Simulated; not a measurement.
# 4-layer 2H-VS2 (2H stacking) in a perpendicular field, part 2 of 3

What dipole does a perpendicular field induce in the 4-layer 2H-VS2 (2H stacking)? A positive field points along +c.

Plane-wave DFT, PBE-D3(BJ), built-in PAW.

So far: The starting structure; Relaxation.

## 2. Relaxation (continued)

Site moment by atom:

```
atom  site moment (μB)
  S1            -0.020
  V2             0.674
  S3            -0.025
  S4            -0.024
  V5             0.621
  S6            -0.025
  S7            -0.025
  V8             0.621
  S9            -0.024
 S10            -0.025
 V11             0.674
 S12            -0.020
```

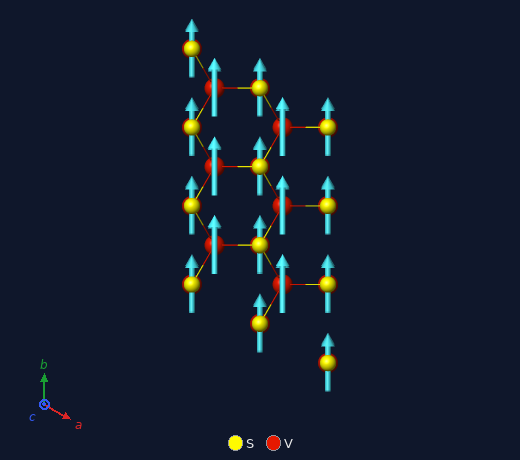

Site moment as arrows, the longest 0.674 μB. Up and down stand for the sign. Arrows give size and sign along the axis of quantisation, drawn up and down the page. Bonds to atoms that aren't drawn are left out. 2×3×1 cells are drawn. Some periodic images of atoms are drawn too.

The lattice constant a goes from 3.170 to 3.136 Å.

## 3. Atoms held, field 0

A sawtooth potential applies the field, turning back in the middle of the vacuum. With the dipole correction the typed value is the field outside the slab. The induced dipole is small, so the SCF threshold is tight.

The cell differs from the one that the last finished run ended in (c 74.994 → 38.455 Å).

input.yaml

```yaml
crystal:
  lattice:
    - [3.1355656268, 0.0, 0.0]
    - [-1.5677828134, 2.715479488, 0.0]
    - [0.0, 0.0, 38.4546628709]
  atoms:
    - { symbol: S, position: [0.3333333333, 0.6666666667, 0.2340418386], spin: -0.02 }
    - { symbol: V, position: [0.0, 0.0, 0.2730497031], spin: 0.67 }
    - { symbol: S, position: [0.3333333333, 0.6666666667, 0.3114744813], spin: -0.03 }
    - { symbol: S, position: [0.0, 0.0, 0.385875636], spin: -0.02 }
    - { symbol: V, position: [0.3333333333, 0.6666666667, 0.4244641784], spin: 0.62 }
    - { symbol: S, position: [0.0, 0.0, 0.4629724206], spin: -0.03 }
    - { symbol: S, position: [0.3333333333, 0.6666666667, 0.5370275794], spin: -0.03 }
    - { symbol: V, position: [0.0, 0.0, 0.5755358216], spin: 0.62 }
    - { symbol: S, position: [0.3333333333, 0.6666666667, 0.614124364], spin: -0.02 }
    - { symbol: S, position: [0.0, 0.0, 0.6885255187], spin: -0.03 }
    - { symbol: V, position: [0.3333333333, 0.6666666667, 0.7269502969], spin: 0.67 }
    - { symbol: S, position: [0.0, 0.0, 0.7659581614], spin: -0.02 }
magnetization:
  spin_polarized: true
kpoints:
  mp_grid: { grid: [18, 18, 1] }
  band_path:
    path: [[0, 0, 0], [0.5, 0, 0], [0.33333333, 0.33333333, 0], [0, 0, 0]]
    npoints: 16
hamiltonian:
  xc: pbe
  dispersion: d3bj
scf:
  occupations: { method: fermi_dirac, width: 0.02585 }
  convergence: { dr2_threshold: 1.0e-10 }
efield:
  axis: 3
  dipole_correction: true
  ramp_position: 0.97
  ramp_width: 0.06
  amplitude: 0
output:
  dos: { projected: true, e_range: [-6, 5] }
  bader: true
  write_potential: true
  write_density: true
  volumetric_format: npy
  elf: true
```

The run is started by

```sh
$ dft run input.yaml --threads 4 --pin off --max-ram 12288MiB --backend cpu --events-out ev --progress --plain --runs-dir out
```

Numbers of over 12 decimals in the logs are rounded to 6 here.

The log of the run:

```text
[...]
Crystal: 12 atoms, lattice volume = 327.425 Å³
Basis set: ecut = 420 eV, 6357 PW (Γ)
Bands: 64, of which v1, the nominal top of the filled ones, is band 50 counted from 1 (49 counted from 0)
Symmetry: 6 space group operations
k-points: 37 of 324 (time reversal used)
[...]
Starting moments: Σ|m| = 2.78 μB on 12 of 12 sites
[...]
SCF iter   1: F=—  HF=-18877.889669 eV  |F-HF|=—  |Δ(HF+E_count)|=         —  Δρ=2.92e-2 (↑2.92e-2 ↓1.74e-2)  dr2=7.78e0  dr2_m=3.73e-1  M=0.958 μB ∫|m|=1.294 μB  β_m=0.50  ethr=3.10e-3  p=0.000 e·Å  D=2.31e-13 V/Å  ΔV_dip=-0.00 eV  dr2_dipole=4.93e-9  V_vac-E_F(+/−)=6.50/6.50 eV  ⟨swp⟩=7.6  Hψ=20660  notcnv=0
[...]
efield: sawtooth ramp at fractional position 0.9700 (set: `efield.ramp_position`, or a place that a band, a saddle search or an elastic batch's reference lends), width 0.0600; the density the first Hamiltonian is built on has a dipole p = 0.000 e·Å; the dipole correction subtracts the counter field D = 2.31e-13 V/Å, which shifts the + side's vacuum level by -0.00 eV against the − side's; the planar-averaged density in the ramp window peaks in size at 5.6e-7 e/Å³
[...]
SCF iter   2: F=—  HF=-18878.576417 eV  |F-HF|=—  |Δ(HF+E_count)|=   6.87e-1  Δρ=1.54e-2 (↑1.54e-2 ↓1.00e-2)  dr2=1.78e0  dr2_m=7.92e-2  M=1.077 μB ∫|m|=1.325 μB  β_m=0.42  ethr=3.10e-3  p=0.000 e·Å  D=1.53e-5 V/Å  ΔV_dip=-0.00 eV  dr2_dipole=1.03e-8  V_vac-E_F(+/−)=5.93/5.93 eV  ⟨swp⟩=2.0  Hψ=7981  notcnv=0  defer=361
density mixer auto → msr1: a metal under ldos (density of states about μ 1.19 of a free-electron gas's, 26 screened modes)
SCF iter   3: F=—  HF=-18880.693757 eV  |F-HF|=—  |Δ(HF+E_count)|=    2.12e0  Δρ=6.12e-3 (↑4.31e-3 ↓6.12e-3)  dr2=2.83e-1  dr2_m=1.03e-2  M=1.483 μB ∫|m|=1.662 μB  β_m=0.60  ethr=1.78e-3  p=0.000 e·Å  D=5.82e-6 V/Å  ΔV_dip=-0.00 eV  dr2_dipole=5.60e-7  V_vac-E_F(+/−)=5.71/5.71 eV  ⟨swp⟩=2.0  Hψ=7407  notcnv=0  defer=361
[...]
SCF iter  18: F=-18881.191650 eV  HF=-18881.191650 eV  |F-HF|=7.28e-12  |Δ(HF+E_count)|=  3.64e-11  Δρ=2.75e-8 (↑2.75e-8 ↓2.21e-8)  dr2=1.31e-11  dr2_m=6.37e-13  M=3.298 μB ∫|m|=3.898 μB  ethr=1.00e-12  p=0.000 e·Å  D=7.08e-10 V/Å  ΔV_dip=-0.00 eV  dr2_dipole=1.47e-12  V_vac-E_F(+/−)=5.98/5.98 eV  ⟨swp⟩=9.1  Hψ=15831  notcnv=0
SCF 1 converged in 18 iterations: F = -18881.191650 eV  dr2 = 1.31e-11
[...]
NSCF: frozen V_eff on 49 k-points
efield: sawtooth ramp at fractional position 0.9700 (kept from the solve that this one continues, or follows in the run), width 0.0600; the density the first Hamiltonian is built on has a dipole p = 0.000 e·Å; the dipole correction subtracts the counter field D = 7.08e-10 V/Å, which shifts the + side's vacuum level by -0.00 eV against the − side's; the planar-averaged density in the ramp window peaks in size at 6.9e-7 e/Å³
SCF converged after 18 iterations
Magnetization: 3.2978 μB (51.6489 up, 48.3511 down)
Absolute magnetization: 3.8989 μB (∫|ρ↑−ρ↓|, with the PAW one-centre terms)
[...]
Per-site moments (μB) at R_I (Å): [(-0.021138, 0.969801), (0.703375, 0.963926), (-0.025476, 0.963926), (-0.025315, 0.965571), (0.654438, 0.964764), (-0.026080, 0.964764), (-0.026080, 0.964764), (0.654438, 0.964764), (-0.025315, 0.965571), (-0.025476, 0.963926), (0.703375, 0.963926), (-0.021138, 0.969801)]
Free energy (F): -18881.191650 eV
[...]
Internal energy: -18881.182587 eV  (E = F + TS)
E sigma→0 (E₀):  -18881.187118 eV
Entropy (-TS):   -0.009063 eV (-0.755 meV/atom)
Fermi energy:    3.344102 eV
Dipole field:    D = 0.000001 V/Å  (p = 0.000002 e·Å, saw-weighted, corrected)
Work function:   Φ+ = 5.9783 eV   Φ− = 5.9784 eV
Levels:          The Fermi level and band energies are counted from a zero that moves with the ramp; work functions are not
[...]
--- Band table (eV; the first three rows and the last of 74) ---
  k-point 0 ↑: bands = [... 46 lower, 2.3023, 2.8320, 3.2149, 3.7306, 3.9160, 4.0157, 5.9226, 5.9226, ... 10 higher]
  k-point 1 ↑: bands = [... 46 lower, 2.4244, 2.8916, 3.2110, 3.6991, 3.8565, 3.9396, 5.8489, 5.8566, ... 10 higher]
  k-point 2 ↑: bands = [... 46 lower, 2.5277, 2.9433, 3.1858, 3.5682, 3.6654, 3.7121, 5.6537, 5.6551, ... 10 higher]
  k-point 36 ↓: bands = [... 46 lower, 1.9226, 1.9226, 4.0084, 4.0592, 4.1141, 4.1373, 5.2281, 5.2281, ... 10 higher]
--- Bader charges: 12 sites ---
  site symbol  charge [e]  shift [e]    m [muB]
     0      S     -0.7028     0.0012     0.0248
     1      V      1.4110     0.0023     0.8155
     2      S     -0.7066     0.0012     0.0216
     3      S     -0.7033     0.0012     0.0154
     4      V      1.4050     0.0023     0.7571
     5      S     -0.7032     0.0011     0.0146
     6      S     -0.7032     0.0011     0.0146
     7      V      1.4050     0.0023     0.7571
     8      S     -0.7033     0.0012     0.0154
     9      S     -0.7066     0.0012     0.0216
    10      V      1.4110     0.0023     0.8155
    11      S     -0.7028     0.0012     0.0248
  estimated error of the sums over rays = 8.2e-4 e
```

Wall time 2.6 min (4 threads of Arm Neoverse V1, shared host); peak memory 1.9 GiB.

This step gave:

```yaml
energy_at_zero_smearing: -18881.1871 eV
total_moment: 3.298 μB
work_function_upper_face: 5.978 eV
dipole_along_the_normal: 2.31e-6 e·Å
```

The electron's electrostatic potential energy less the Fermi level oscillates, so the rows of the table below give means over windows of 2.5 Å about each position, cut where the curve ends. Its maxima inside the range that stand out by 2 % of the span (Å: eV): 13.4: -0.493, 19.2: -0.557, 25.1: -0.493. Its minima: 11.0: -7.87, 16.8: -7.89, 21.6: -7.89, 27.5: -7.87.

Running mean over a fixed 2.7 Å (it still follows the layers) of the planar mean; the ramp of the sawtooth is left out. The electron's electrostatic potential energy less the Fermi level by z; means over each step:

| z (Å) | electron's electrostatic potential energy less the Fermi level (eV) |
| --- | --- |
| 5.0 | 5.97 |
| 7.5 | 2.58 |
| 10.0 | -6.87 |
| 12.5 | -2.92 |
| 15.0 | -4.88 |
| 17.5 | -5.31 |
| 20.0 | -2.59 |
| 22.5 | -7.15 |
| 25.0 | -1.45 |
| 27.5 | -6.99 |
| 30.0 | -1.56 |
| 32.5 | 5.78 |
| 35.0 | 5.98 |

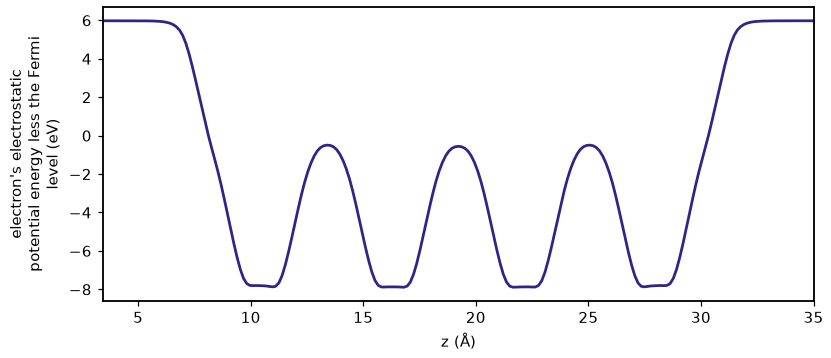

Electron's electrostatic potential energy less the Fermi level against z.

The density of states has structure finer than the step of the table below, so its rows give means over 0.5 eV, whole bins alone (the curve runs from -6 to 1.99 eV). Peaks (eV: height): total -4.73: 14.4, -3.71: 15.6, -3.49: 18.5, -2.58: 12.6, -1.56: 17.1, -1.42: 22.7, 1.58: 15.2; up -3.63: 9.33, -3.44: 9.22, -1.56: 9.90, -0.54: 10.7, 1.33: 11.7, 1.58: 15.2, 1.69: 11.8; down -4.73: 7.10, -3.71: 10.7, -3.49: 9.36, -3.27: 8.31, -2.42: 6.20, -1.42: 13.7, 0.23: 9.29.

Density of states against energy, zero at the Fermi level; means over each step; values in states/eV a cell:

```
energy (eV)  total     up    down
       -5.5   5.52   3.14    2.38
       -5.0   8.61   4.28    4.33
       -4.5   8.55   4.06    4.49
       -4.0   7.40   3.94    3.45
       -3.5   10.3   4.77    5.48
       -3.0   8.28   4.48    3.80
       -2.5   10.9   5.42    5.51
       -2.0   8.58   4.87    3.71
       -1.5   15.8   7.47    8.36
       -1.0   9.01   3.92    5.09
       -0.5   7.21   6.35   0.859
        0.0   5.45   1.73    3.72
        0.5   4.13  0.301    3.83
        1.0   1.54   1.03   0.511
        1.5   8.60   8.56  0.0419
```

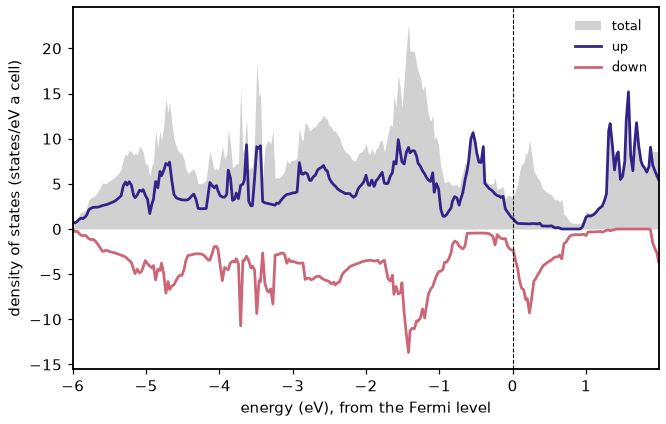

Density of states against energy. Down spins are drawn negative.

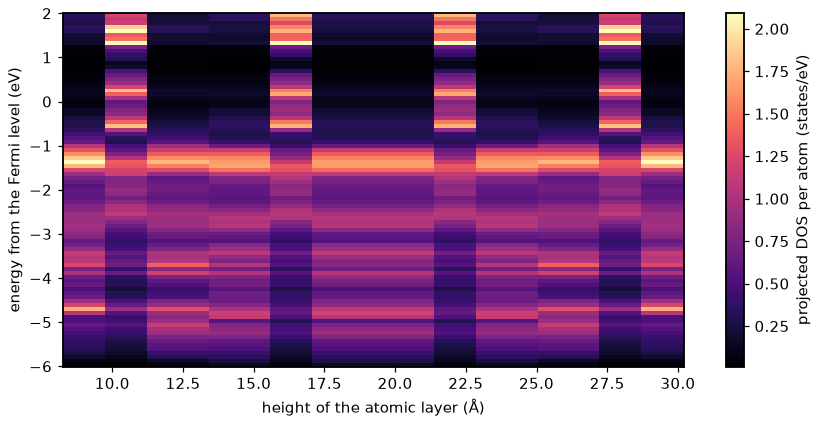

Projected DOS per atom over height of the atomic layer and energy from the Fermi level. Layers: S V S S V S S V S S V S from below.

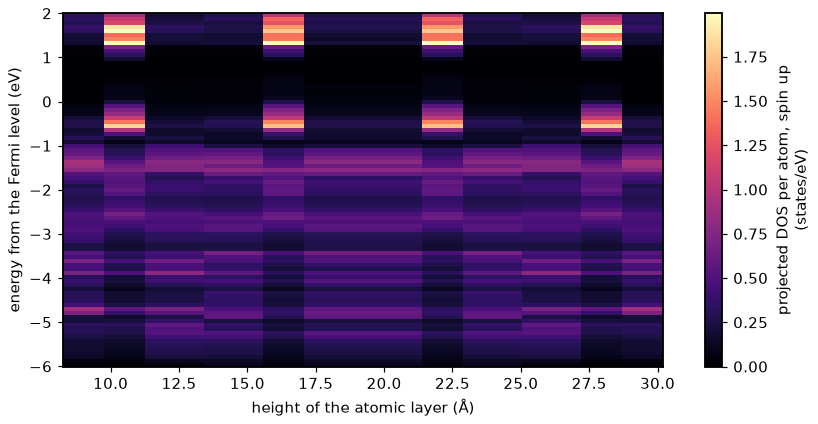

Projected DOS per atom, spin up over height of the atomic layer and energy from the Fermi level. Layers: S V S S V S S V S S V S from below.

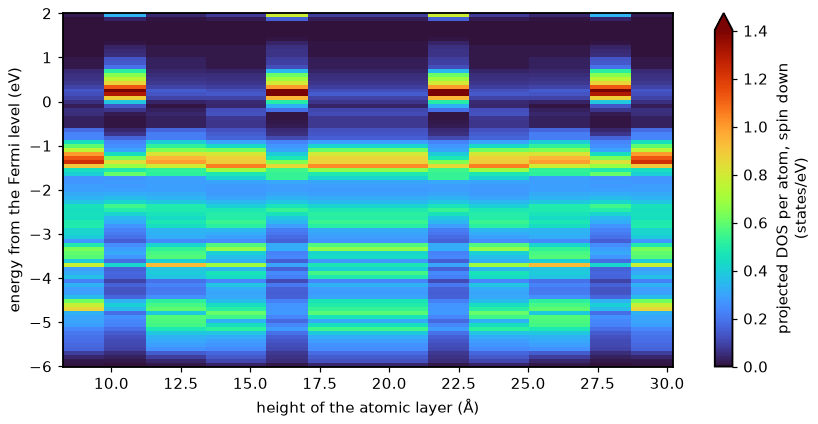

Projected DOS per atom, spin down over height of the atomic layer and energy from the Fermi level. Layers: S V S S V S S V S S V S from below.

Deep bands are left out, so band numbers here count from the lowest band kept and differ from the log's. Electronic bands along the path, in eV, zero at the Fermi level; # counts the bands kept:

| point | up #25 | up #26 | up #27 | up #28 | down #25 | down #26 | down #27 | down #28 |
| --- | --- | --- | --- | --- | --- | --- | --- | --- |
| Γ | -0.13 | 0.39 | 0.57 | 0.67 | 0.68 | 1.03 | 1.29 | 1.42 |
| M | -0.84 | -0.74 | -0.66 | -0.60 | -0.20 | -0.07 | 0.04 | 0.10 |
| K | -0.05 | -0.02 | 0.02 | 0.07 | 0.66 | 0.72 | 0.77 | 0.79 |
| Γ | -0.13 | 0.39 | 0.57 | 0.67 | 0.68 | 1.03 | 1.29 | 1.42 |

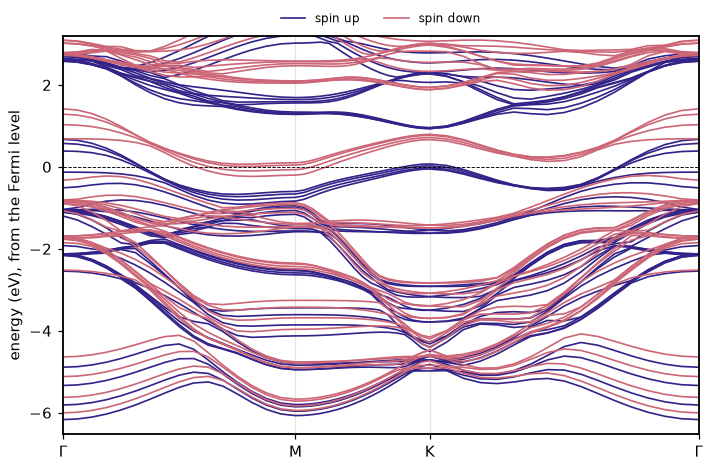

Electronic bands along the path; the two colours are the two spins.

Site moment by atom:

| atom | site moment (μB) |
| --- | --- |
| S1 | -0.021 |
| V2 | 0.703 |
| S3 | -0.025 |
| S4 | -0.025 |
| V5 | 0.654 |
| S6 | -0.026 |
| S7 | -0.026 |
| V8 | 0.654 |
| S9 | -0.025 |
| S10 | -0.025 |
| V11 | 0.703 |
| S12 | -0.021 |

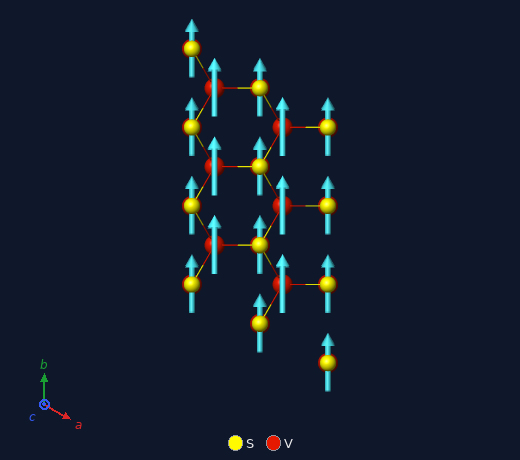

Site moment as arrows, the longest 0.703 μB. Up and down stand for the sign. Arrows give size and sign along the axis of quantisation, drawn up and down the page. Bonds to atoms that aren't drawn are left out. 2×3×1 cells are drawn. Some periodic images of atoms are drawn too.

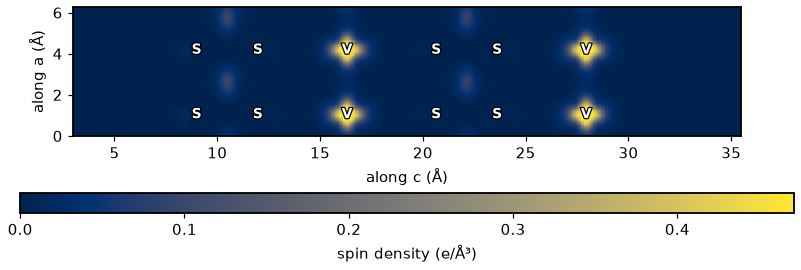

Spin density in the ca plane at fractional y = 0.667, with atoms of S and V within 0.2 Å of it. The far vacuum is left out of the map.

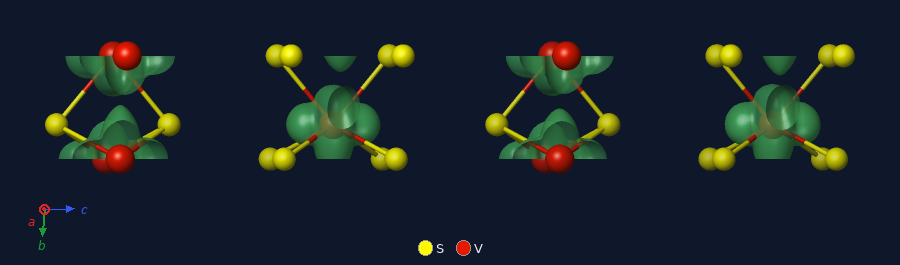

Surface of spin density = 0.037 e/Å³, which holds about 70 % of the integral of its size. Bonds to atoms that aren't drawn are left out.

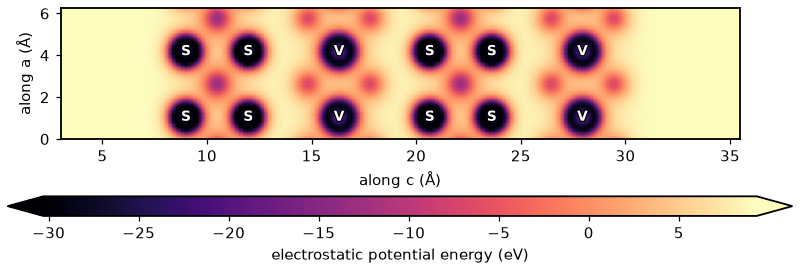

Electrostatic potential energy in the ca plane at fractional y = 0.667, with atoms of S and V within 0.2 Å of it. With pseudopotentials it is smooth inside the atoms' cores, unlike the true potential. The far vacuum is left out of the map.

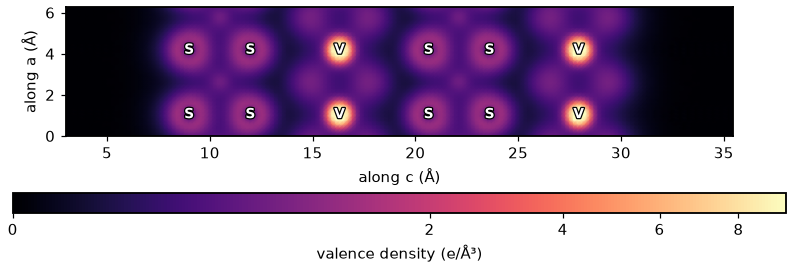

Valence density in the ca plane at fractional y = 0.667, with atoms of S and V within 0.2 Å of it. It is the smooth field of the valence electrons, not physical close to the nuclei. The colour scale is stretched toward low values. The far vacuum is left out of the map.

The work function of the upper face is 5.98 eV.

## 4. Atoms held, field 0.05 V/Å

input.yaml: that of step 3 with these lines changed.

```diff
@@ -36,6 +36,4 @@
   ramp_width: 0.06
-  amplitude: 0
+  amplitude: 0.05
 output:
-  dos: { projected: true, e_range: [-6, 5] }
-  bader: true
   write_potential: true
@@ -43,2 +41 @@
   volumetric_format: npy
-  elf: true
```

The log of the run:

```text
[...]
Crystal: 12 atoms, lattice volume = 327.425 Å³
Basis set: ecut = 420 eV, 6357 PW (Γ)
Bands: 64, of which v1, the nominal top of the filled ones, is band 50 counted from 1 (49 counted from 0)
Symmetry: 6 space group operations
k-points: 37 of 324 (time reversal used)
[...]
Starting moments: Σ|m| = 2.78 μB on 12 of 12 sites
[...]
k-point 1 ↑: bands = [... 46 lower, 2.4243, 2.8915, 3.2110, 3.6991, 3.8565, 3.9395, 5.8488, 5.8566, ... 10 higher]
  k-point 2 ↑: bands = [... 46 lower, 2.5277, 2.9432, 3.1858, 3.5681, 3.6654, 3.7121, 5.6511, 5.6575, ... 10 higher]
  k-point 36 ↓: bands = [... 46 lower, 1.9206, 1.9246, 4.0084, 4.0591, 4.1139, 4.1373, 5.2279, 5.2281, ... 10 higher]
[key lines of the parts left out:]
SCF converged after 18 iterations
Magnetization: 3.2978 μB (51.6489 up, 48.3511 down)
Free energy (F): -18881.192972 eV
Fermi energy:    3.344036 eV
Dipole field:    D = 0.029242 V/Å  (p = 0.052912 e·Å, saw-weighted, corrected)
```

The job ended after 2.2 min (4 threads; peak memory 1.9 GiB; 8.6 min of CPU time).

The dipole is 0.0529 e·Å.

## 5. Atoms held, field -0.05 V/Å

input.yaml: that of step 4 with these lines changed.

```diff
@@ -36,3 +36,3 @@
   ramp_width: 0.06
-  amplitude: 0.05
+  amplitude: -0.05
 output:
```

The log of the run:

```text
[...]
Crystal: 12 atoms, lattice volume = 327.425 Å³
Basis set: ecut = 420 eV, 6357 PW (Γ)
Bands: 64, of which v1, the nominal top of the filled ones, is band 50 counted from 1 (49 counted from 0)
Symmetry: 6 space group operations
k-points: 37 of 324 (time reversal used)
[...]
Starting moments: Σ|m| = 2.78 μB on 12 of 12 sites
[...]
k-point 1 ↑: bands = [... 46 lower, 2.4243, 2.8915, 3.2110, 3.6991, 3.8565, 3.9395, 5.8488, 5.8566, ... 10 higher]
  k-point 2 ↑: bands = [... 46 lower, 2.5277, 2.9432, 3.1858, 3.5681, 3.6654, 3.7121, 5.6511, 5.6575, ... 10 higher]
  k-point 36 ↓: bands = [... 46 lower, 1.9206, 1.9246, 4.0084, 4.0591, 4.1139, 4.1373, 5.2279, 5.2281, ... 10 higher]
[key lines of the parts left out:]
SCF converged after 18 iterations
Magnetization: 3.2978 μB (51.6489 up, 48.3511 down)
Free energy (F): -18881.192972 eV
Fermi energy:    3.344036 eV
Dipole field:    D = -0.029242 V/Å  (p = -0.052913 e·Å, saw-weighted, corrected)
```

Wall time 2.2 min (4 threads); peak memory 1.9 GiB.

The dipole is -0.0529 e·Å.

(Part 2 of 3 ends here.)

[Logs are printed without paths, hosts, clocks, repeated set-up lines and the standing remarks that a program may print on its own settings, such as how far it seeks lower states.]

[Hosts, paths, dates, database ids (printed as entryN), source tags and the programs' standing remarks are cut or masked in the printed files.]

[Maps of the electrostatic potential energy from the program leave out the sawtooth potential of an applied field or a dipole correction, so their vacuum need not be flat; planar profiles and work functions include it.]
